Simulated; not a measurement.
# States of Te on Rh(100)

Te on a (100) slab of Rh, 5 metal layers, one Te atom per 2 × 2 cell, on a bridge between two metal atoms. A PBE calculation by the program (a plane-wave cutoff of 420 eV and 8 × 8 × 1 k-points). Curves are smoothed (Gaussian, σ = 0.15 eV).

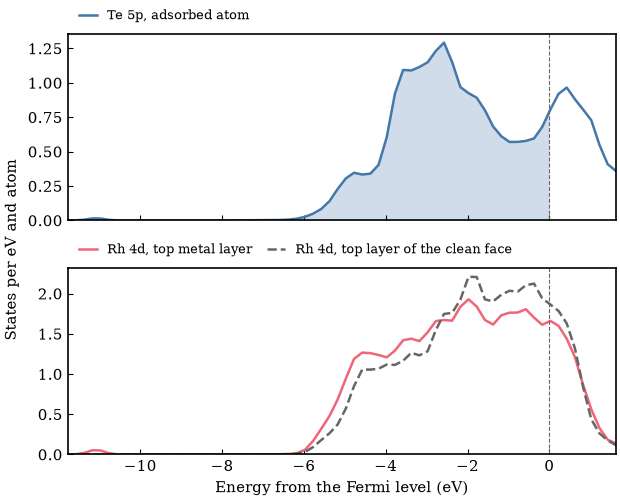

The filled Te 5p states hold 4.0 electrons and peak at −2.6 eV. Counted from −9.4 eV up, the filled Rh 4d states of the top metal layer are centred at −2.5 eV, against −2.2 eV without Te. The work function is 4.62 eV, against 5.10 eV for the clean face.

The run has no spin–orbit coupling, which matters for Te.

Wall times of the underlying runs (PBE, cutoff 420 eV), all on 8 threads of Arm Neoverse V2, shared host:

| run | formula | atoms | k-mesh | wall time |
| --- | --- | --- | --- | --- |
| relaxation of atoms and DOS | Rh | 5 | 14×14×1 | 14 s |
| SCF, states at listed k-points and DOS | TeRh20 | 21 | 8×8×1 | 4.2 min |
